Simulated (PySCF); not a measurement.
# H4WO4+: ligand-field states

Wanted: ligand-field states for H4WO4+.

Programs: PySCF 2.14.0, with routines of our own; each step states its level. All values are computed. Atoms count from 0.

### 1 The starting structure

9 atoms, charge 1, states of the metal's open shell are computed; geometry from: model geometry, bond lengths from ionic radii.

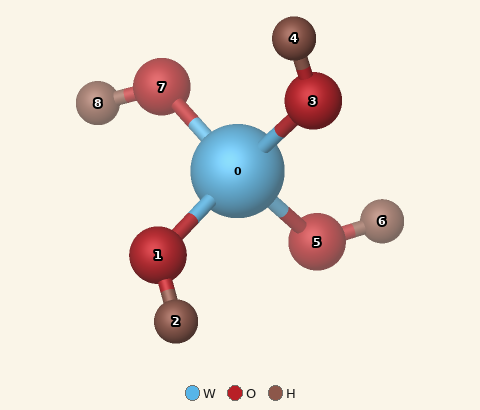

The starting geometry (tungsten blue, oxygen red, hydrogen brown); sticks join atoms by distance alone.

### 2 Ligand-field states: state-averaged CASSCF

The job: settings as JSON, then the geometry in Å.

```
{"job": {"kind": "lf", "basis": {"metal": "x2c-TZVPall", "ligand": "x2c-SVPall"}, "nevpt": true}, "charge": 1, "metal": "W", "open_shell": "d1"}
W      0.000000     0.000000     0.000000
O      1.056551     1.056551     1.056551
H      0.802635     1.934005     1.368320
O     -1.056551    -1.056551     1.056551
H     -0.802635    -1.934005     1.368320
O     -1.056551     1.056551    -1.056551
H     -1.934005     0.802635    -1.368320
O      1.056551    -1.056551    -1.056551
H      1.934005    -0.802635    -1.368320
```

With the program's defaults for keys left out, this is: state-averaged CASSCF of the metal d shell, SC-NEVPT2 on the averaged canonical orbitals, state-interaction spin-orbit coupling.

The run is started by

```
$ OMP_NUM_THREADS=1 python lf_run.py task.json out
```

One launch serves the whole session: the jobs run in the order shown.

Standard output:

```text
basis functions 157, electrons 109, active (1e, 5o)
stage 1: DIIS on the effective Fock matrix, level shift 0.30
cycle   1  E = -16441.4490794521  dE = -1.644e+04  max|g| = 1.176e+00
cycle   2  E = -16441.7232939172  dE = -2.742e-01  max|g| = 3.502e-01
cycle   3  E = -16441.7649617854  dE = -4.167e-02  max|g| = 1.998e-01
cycle   4  E = -16441.7982555897  dE = -3.329e-02  max|g| = 1.040e-01
cycle   5  E = -16441.8073432513  dE = -9.088e-03  max|g| = 2.478e-02
cycle   6  E = -16441.8080582823  dE = -7.150e-04  max|g| = 7.200e-03
cycle   7  E = -16441.8081610713  dE = -1.028e-04  max|g| = 3.552e-03
cycle   8  E = -16441.8081840902  dE = -2.302e-05  max|g| = 1.773e-03
cycle   9  E = -16441.8081898886  dE = -5.798e-06  max|g| = 9.456e-04
cycle  10  E = -16441.8081911191  dE = -1.231e-06  max|g| = 5.090e-04
cycle  11  E = -16441.8081913655  dE = -2.464e-07  max|g| = 2.677e-04
cycle  12  E = -16441.8081914180  dE = -5.242e-08  max|g| = 1.391e-04
cycle  13  E = -16441.8081914301  dE = -1.210e-08  max|g| = 7.000e-05
cycle  14  E = -16441.8081914324  dE = -2.368e-09  max|g| = 3.488e-05
cycle  15  E = -16441.8081914329  dE = -5.275e-10  max|g| = 1.722e-05
cycle  16  E = -16441.8081914331  dE = -1.455e-10  max|g| = 8.162e-06
converged average energy = -16441.8081914331

 mult deg   label        CASSCF/cm-1   NEVPT2/cm-1
   2   1   2B                  0.0           0.0
   2   1   2A               8669.4       10381.0
   2   2   2E              21422.9       20457.4
   2   1   2B              24369.3       24074.8

spin-orbit levels / cm-1
      0.00  x2  2B 0.98
   9971.29  x2  2A 0.93 2E 0.07
  21113.09  x2  2E 0.99
  21472.24  x2  2E 0.93 2A 0.07
  24695.85  x2  2B 0.99
```

Run time: 14 s. Hardware: 1 thread of Arm Neoverse V2, shared host; peak memory 0.4 GiB.

Warnings kept with the result: strongly covalent, metal-shell active space is small for this complex.

Key values:

| quantity | value |
| --- | --- |
| spin-orbit constant ζ | 1985 cm⁻¹ |

Powder susceptibility:

| T (K) | χT (cm³ K/mol) | μ(eff) |
| --- | --- | --- |
| 2 | 0.276 | 1.49 |
| 5 | 0.276 | 1.49 |
| 10 | 0.276 | 1.49 |
| 20 | 0.277 | 1.49 |
| 30 | 0.277 | 1.49 |
| 50 | 0.277 | 1.49 |
| 75 | 0.278 | 1.49 |
| 100 | 0.278 | 1.49 |
| 150 | 0.279 | 1.49 |
| 200 | 0.280 | 1.50 |
| 250 | 0.281 | 1.50 |
| 300 | 0.281 | 1.50 |

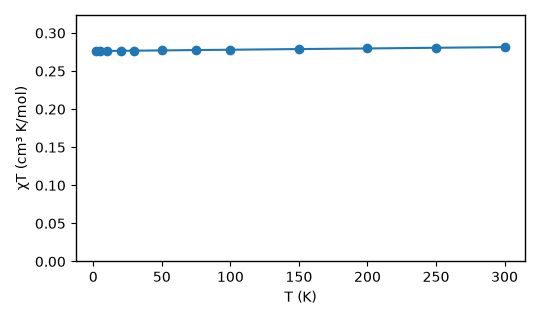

χT against temperature.

### 3 Ligand-field states: state-averaged CASSCF (angle to the S4 axis at 45°)

The job: settings as JSON, then the geometry in Å.

```
{"job": {"kind": "lf", "basis": {"metal": "x2c-TZVPall", "ligand": "x2c-SVPall"}, "nevpt": true, "reuse": true}, "charge": 1, "metal": "W", "open_shell": "d1"}
W      0.000000     0.000000     0.000000
O      0.915000     0.915000     1.294005
H      0.619315     1.750685     1.675843
O     -0.915000    -0.915000     1.294005
H     -0.619315    -1.750685     1.675843
O     -0.915000     0.915000    -1.294005
H     -1.750685     0.619315    -1.675843
O      0.915000    -0.915000    -1.294005
H      1.750685    -0.619315    -1.675843
```

Method: state-averaged CASSCF of the metal d shell, SC-NEVPT2 on the averaged canonical orbitals, state-interaction spin-orbit coupling.

Standard output:

```text
basis functions 157, electrons 109, active (1e, 5o)
start from the orbitals of the previous structure
stage 1: DIIS on the effective Fock matrix, level shift 0.30
cycle   1  E = -16437.0569797626  dE = -1.644e+04  max|g| = 3.758e+01
cycle   2  E = -16441.3963804676  dE = -4.339e+00  max|g| = 5.792e-01
cycle   3  E = -16441.7185857632  dE = -3.222e-01  max|g| = 1.489e-01
cycle   4  E = -16441.7508879710  dE = -3.230e-02  max|g| = 1.450e-01
cycle   5  E = -16441.7723718701  dE = -2.148e-02  max|g| = 5.627e-02
cycle   6  E = -16441.7761467916  dE = -3.775e-03  max|g| = 2.969e-02
cycle   7  E = -16441.7768811662  dE = -7.344e-04  max|g| = 1.567e-02
cycle   8  E = -16441.7771022840  dE = -2.211e-04  max|g| = 6.918e-03
cycle   9  E = -16441.7771559932  dE = -5.371e-05  max|g| = 2.988e-03
cycle  10  E = -16441.7771692443  dE = -1.325e-05  max|g| = 1.366e-03
cycle  11  E = -16441.7771719454  dE = -2.701e-06  max|g| = 5.520e-04
cycle  12  E = -16441.7771725364  dE = -5.911e-07  max|g| = 2.433e-04
cycle  13  E = -16441.7771726613  dE = -1.249e-07  max|g| = 1.187e-04
cycle  14  E = -16441.7771726875  dE = -2.620e-08  max|g| = 5.830e-05
cycle  15  E = -16441.7771726934  dE = -5.904e-09  max|g| = 2.967e-05
cycle  16  E = -16441.7771726949  dE = -1.517e-09  max|g| = 1.628e-05
cycle  17  E = -16441.7771726953  dE = -4.075e-10  max|g| = 7.464e-06
converged average energy = -16441.7771726953

 mult deg   label        CASSCF/cm-1   NEVPT2/cm-1
   2   1   2B                  0.0           0.0
   2   1   2A              12544.2       12606.6
   2   1   2B              15331.8       15769.7
   2   2   2E              29966.4       28653.0

spin-orbit levels / cm-1
      0.00  x2  2B 0.98
  12614.64  x2  2A 0.97
  16571.53  x2  2B 0.98
  29289.10  x2  2E 1.00
  29460.18  x2  2E 0.97
```

Wall time 9.4 s (1 thread of Arm Neoverse V2, shared host); peak memory 0.41 GiB.

Warnings kept with the result: strongly covalent, metal-shell active space is small for this complex.

From this job:

| quantity | value |
| --- | --- |
| spin-orbit constant ζ | 1911 cm⁻¹ |

Powder susceptibility:

| T (K) | χT (cm³ K/mol) | μ(eff) |
| --- | --- | --- |
| 2 | 0.252 | 1.42 |
| 20 | 0.253 | 1.42 |
| 100 | 0.255 | 1.43 |
| 300 | 0.259 | 1.44 |

### 4 Ligand-field states: state-averaged CASSCF (angle to the S4 axis at 50°)

The job: settings as JSON, then the geometry in Å.

```
{"job": {"kind": "lf", "basis": {"metal": "x2c-TZVPall", "ligand": "x2c-SVPall"}, "nevpt": true, "reuse": true}, "charge": 1, "metal": "W", "open_shell": "d1"}
W      0.000000     0.000000     0.000000
O      0.991266     0.991266     1.176301
H      0.718085     1.849456     1.523407
O     -0.991266    -0.991266     1.176301
H     -0.718085    -1.849456     1.523407
O     -0.991266     0.991266    -1.176301
H     -1.849456     0.718085    -1.523407
O      0.991266    -0.991266    -1.176301
H      1.849456    -0.718085    -1.523407
```

With the program's defaults for keys left out, this is: state-averaged CASSCF of the metal d shell, SC-NEVPT2 on the averaged canonical orbitals, state-interaction spin-orbit coupling.

Standard output:

```text
basis functions 157, electrons 109, active (1e, 5o)
start from the orbitals of the previous structure
stage 1: DIIS on the effective Fock matrix, level shift 0.30
cycle   1  E = -16440.1994025102  dE = -1.644e+04  max|g| = 2.394e+01
cycle   2  E = -16441.6741755326  dE = -1.475e+00  max|g| = 3.924e-01
cycle   3  E = -16441.7833846460  dE = -1.092e-01  max|g| = 9.340e-02
cycle   4  E = -16441.7958539148  dE = -1.247e-02  max|g| = 5.678e-02
cycle   5  E = -16441.7995380426  dE = -3.684e-03  max|g| = 2.668e-02
cycle   6  E = -16441.8001389102  dE = -6.009e-04  max|g| = 1.300e-02
cycle   7  E = -16441.8003000948  dE = -1.612e-04  max|g| = 6.801e-03
cycle   8  E = -16441.8003447455  dE = -4.465e-05  max|g| = 3.108e-03
cycle   9  E = -16441.8003549597  dE = -1.021e-05  max|g| = 1.327e-03
cycle  10  E = -16441.8003572766  dE = -2.317e-06  max|g| = 5.698e-04
cycle  11  E = -16441.8003577748  dE = -4.981e-07  max|g| = 2.761e-04
cycle  12  E = -16441.8003578887  dE = -1.140e-07  max|g| = 1.298e-04
cycle  13  E = -16441.8003579136  dE = -2.490e-08  max|g| = 6.009e-05
cycle  14  E = -16441.8003579189  dE = -5.242e-09  max|g| = 2.783e-05
cycle  15  E = -16441.8003579199  dE = -9.895e-10  max|g| = 1.295e-05
cycle  16  E = -16441.8003579201  dE = -1.783e-10  max|g| = 6.055e-06
converged average energy = -16441.8003579201

 mult deg   label        CASSCF/cm-1   NEVPT2/cm-1
   2   1   2B                  0.0           0.0
   2   1   2A              11540.6       12785.4
   2   1   2B              19738.7       19824.9
   2   2   2E              25749.3       24552.3

spin-orbit levels / cm-1
      0.00  x2  2B 0.98
  12530.53  x2  2A 0.95 2E 0.05
  20506.72  x2  2B 0.98
  25165.87  x2  2E 0.99
  25511.60  x2  2E 0.95 2A 0.05
```

Wall time 9.1 s (1 thread of Arm Neoverse V2, shared host); peak memory 0.41 GiB.

Warnings kept with the result: strongly covalent, metal-shell active space is small for this complex.

Key values:

| quantity | value |
| --- | --- |
| spin-orbit constant ζ | 1956 cm⁻¹ |

Powder susceptibility:

| T (K) | χT (cm³ K/mol) | μ(eff) |
| --- | --- | --- |
| 2 | 0.269 | 1.47 |
| 20 | 0.269 | 1.47 |
| 100 | 0.271 | 1.47 |
| 300 | 0.275 | 1.48 |

### 5 Ligand-field states: state-averaged CASSCF (angle to the S4 axis at 60°)

The job: settings as JSON, then the geometry in Å.

```
{"job": {"kind": "lf", "basis": {"metal": "x2c-TZVPall", "ligand": "x2c-SVPall"}, "nevpt": true, "reuse": true}, "charge": 1, "metal": "W", "open_shell": "d1"}
W      0.000000     0.000000     0.000000
O      1.120642     1.120642     0.915000
H      0.885637     2.017008     1.185000
O     -1.120642    -1.120642     0.915000
H     -0.885637    -2.017008     1.185000
O     -1.120642     1.120642    -0.915000
H     -2.017008     0.885637    -1.185000
O      1.120642    -1.120642    -0.915000
H      2.017008    -0.885637    -1.185000
```

With the program's defaults for keys left out, this is: state-averaged CASSCF of the metal d shell, SC-NEVPT2 on the averaged canonical orbitals, state-interaction spin-orbit coupling.

Standard output:

```text
basis functions 157, electrons 109, active (1e, 5o)
start from the orbitals of the previous structure
stage 1: DIIS on the effective Fock matrix, level shift 0.30
cycle   1  E = -16437.0388177170  dE = -1.644e+04  max|g| = 4.456e+01
cycle   2  E = -16441.4042341385  dE = -4.365e+00  max|g| = 4.637e-01
cycle   3  E = -16441.7416523184  dE = -3.374e-01  max|g| = 1.549e-01
cycle   4  E = -16441.7774249556  dE = -3.577e-02  max|g| = 1.525e-01
cycle   5  E = -16441.8005087789  dE = -2.308e-02  max|g| = 5.896e-02
cycle   6  E = -16441.8043494316  dE = -3.841e-03  max|g| = 2.656e-02
cycle   7  E = -16441.8051008874  dE = -7.515e-04  max|g| = 1.282e-02
cycle   8  E = -16441.8053199056  dE = -2.190e-04  max|g| = 6.178e-03
cycle   9  E = -16441.8053726240  dE = -5.272e-05  max|g| = 2.779e-03
cycle  10  E = -16441.8053856182  dE = -1.299e-05  max|g| = 1.090e-03
cycle  11  E = -16441.8053883304  dE = -2.712e-06  max|g| = 5.309e-04
cycle  12  E = -16441.8053889173  dE = -5.870e-07  max|g| = 2.632e-04
cycle  13  E = -16441.8053890407  dE = -1.233e-07  max|g| = 1.288e-04
cycle  14  E = -16441.8053890662  dE = -2.548e-08  max|g| = 6.243e-05
cycle  15  E = -16441.8053890719  dE = -5.784e-09  max|g| = 3.305e-05
cycle  16  E = -16441.8053890734  dE = -1.492e-09  max|g| = 1.784e-05
cycle  17  E = -16441.8053890739  dE = -4.438e-10  max|g| = 9.423e-06
converged average energy = -16441.8053890739

 mult deg   label        CASSCF/cm-1   NEVPT2/cm-1
   2   1   2B                  0.0           0.0
   2   1   2A               3513.9        4725.0
   2   2   2E              16462.7       15859.5
   2   1   2B              30032.9       29239.7

spin-orbit levels / cm-1
      0.00  x2  2B 0.98
   4394.91  x2  2A 0.94 2E 0.06
  16668.77  x2  2E 0.99
  16689.56  x2  2E 0.94 2A 0.06
  29817.80  x2  2B 0.99
```

It took 9.4 s on 1 thread of Arm Neoverse V2, shared host; peak memory 0.41 GiB.

Warnings kept with the result: strongly covalent, metal-shell active space is small for this complex.

Key values:

| quantity | value |
| --- | --- |
| spin-orbit constant ζ | 1996 cm⁻¹ |

Powder susceptibility:

| T (K) | χT (cm³ K/mol) | μ(eff) |
| --- | --- | --- |
| 2 | 0.274 | 1.48 |
| 20 | 0.275 | 1.48 |
| 100 | 0.276 | 1.49 |
| 300 | 0.280 | 1.50 |

### 6 Ligand-field states: state-averaged CASSCF (angle to the S4 axis at 65°)

The job: settings as JSON, then the geometry in Å.

```
{"job": {"kind": "lf", "basis": {"metal": "x2c-TZVPall", "ligand": "x2c-SVPall"}, "nevpt": true, "reuse": true}, "charge": 1, "metal": "W", "open_shell": "d1"}
W      0.000000     0.000000     0.000000
O      1.172767     1.172767     0.773391
H      0.953144     2.084515     1.001605
O     -1.172767    -1.172767     0.773391
H     -0.953144    -2.084515     1.001605
O     -1.172767     1.172767    -0.773391
H     -2.084515     0.953144    -1.001605
O      1.172767    -1.172767    -0.773391
H      2.084515    -0.953144    -1.001605
```

Method: state-averaged CASSCF of the metal d shell, SC-NEVPT2 on the averaged canonical orbitals, state-interaction spin-orbit coupling.

Standard output:

```text
basis functions 157, electrons 109, active (1e, 5o)
start from the orbitals of the previous structure
stage 1: DIIS on the effective Fock matrix, level shift 0.30
cycle   1  E = -16440.2130236589  dE = -1.644e+04  max|g| = 1.994e+01
cycle   2  E = -16441.6699162127  dE = -1.457e+00  max|g| = 2.858e-01
cycle   3  E = -16441.7772656263  dE = -1.073e-01  max|g| = 9.722e-02
cycle   4  E = -16441.7884704451  dE = -1.120e-02  max|g| = 5.143e-02
cycle   5  E = -16441.7926086300  dE = -4.138e-03  max|g| = 2.454e-02
cycle   6  E = -16441.7932247173  dE = -6.161e-04  max|g| = 1.107e-02
cycle   7  E = -16441.7933722307  dE = -1.475e-04  max|g| = 5.753e-03
cycle   8  E = -16441.7934161457  dE = -4.392e-05  max|g| = 2.885e-03
cycle   9  E = -16441.7934260886  dE = -9.943e-06  max|g| = 1.315e-03
cycle  10  E = -16441.7934284898  dE = -2.401e-06  max|g| = 5.312e-04
cycle  11  E = -16441.7934290082  dE = -5.183e-07  max|g| = 2.314e-04
cycle  12  E = -16441.7934291402  dE = -1.320e-07  max|g| = 1.166e-04
cycle  13  E = -16441.7934291750  dE = -3.478e-08  max|g| = 5.733e-05
cycle  14  E = -16441.7934291847  dE = -9.677e-09  max|g| = 2.763e-05
cycle  15  E = -16441.7934291873  dE = -2.608e-09  max|g| = 1.509e-05
cycle  16  E = -16441.7934291880  dE = -7.094e-10  max|g| = 8.692e-06
converged average energy = -16441.7934291880

 mult deg   label        CASSCF/cm-1   NEVPT2/cm-1
   2   1   2A                  0.0           0.0
   2   1   2B               2294.7        2074.1
   2   2   2E              14114.9       13693.7
   2   1   2B              38096.5       36430.1

spin-orbit levels / cm-1
      0.00  x2  2A 0.96 2E 0.04
   2219.21  x2  2B 0.98
  14405.30  x2  2E 0.96 2A 0.04
  14897.25  x2  2E 0.98
  37158.56  x2  2B 1.00
```

Wall time 9.1 s (1 thread of Arm Neoverse V2, shared host); peak memory 0.41 GiB.

Warnings kept with the result: an active orbital is not mainly the metal shell.

An active orbital is only 58 % metal, under the run's own bar for a metal shell, so levels, ζ, ground spin and magnetism of this run may not be those of the metal's shell and are not read here.

(Continued in part 2 of 2.)
